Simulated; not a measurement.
Consider ZrS2 (1H sheet).

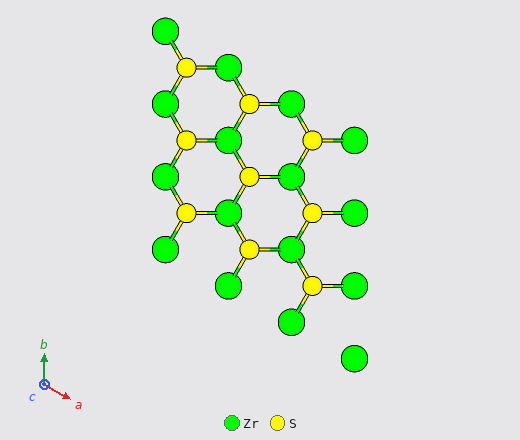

The structure (zirconium green, sulfur yellow). Bonds to atoms that aren't drawn are left out. 3×3×1 cells are drawn. Some periodic images of atoms are drawn too.

The cell holds 3 atoms: 1 Zr and 2 S. Its edges and angles: a = 3.575 Å, b = 3.575 Å, c = 30.263 Å, α = 90.0°, β = 90.0°, γ = 120.0°. Vacuum lies along c.

```xyz
3
Lattice="-3.0959 1.7874 0.0000 0.0000 -3.5749 0.0000 0.0000 0.0000 30.2634" Properties=species:S:1:pos:R:3
Zr    0.0000    0.0000    9.4543
S    -1.0320   -1.7874   11.0263
S    -1.0320   -1.7874    7.8823
```

The structure was relaxed with PBE. The structure was generated from a model, not taken from a measurement. The runs that relaxed it are not among those shown. The program's search for lower electronic states was switched off, so nothing shows that the state found is the lowest. PAW set soft_2, made with PBE.

A constrained-RPA run (non-magnetic PBE; Zr d + anion p, bands v6 to c5, 6×6×1 mesh, medium accuracy) builds 11 functions on bands 9.5 eV wide, with 12.0 electrons in the window. The bare on-site interaction is 11.5 eV and the bare J 0.43 eV.

Q: What U and J survive the screening?

On the Zr d shell, U = 6.69 eV (58 % of the bare value), U′ = 6.04 eV, J = 0.33 eV.

The parent state is non-magnetic and the interaction static (zero frequency); U depends on the window and the orbitals, so it belongs to this model alone. A window that holds the anion p bands defines a model with explicit ligands; its U belongs to that model and is not the U of DFT+U.

Measured cost: 8.7 min on 4 threads of Arm Neoverse V1, shared host (SCF and constrained RPA, PBE, ZrS2, 3 atoms, k-mesh 12×12×1, cutoff 420 eV, screening k-mesh 6×6×1).

[Paths, hosts, dates, memory and timing lines, banners, echoed tables and standing remarks are left out of the program output.]

[Logs are printed without paths, hosts, clocks, repeated set-up lines and the standing remarks that a program may print on its own settings, such as how far it seeks lower states.]

[Runs of the session that timed out or met a known fault of the program may be left out.]

[Hosts, paths, dates, database ids (printed as entryN), source tags and the programs' standing remarks are cut or masked in the printed files.]
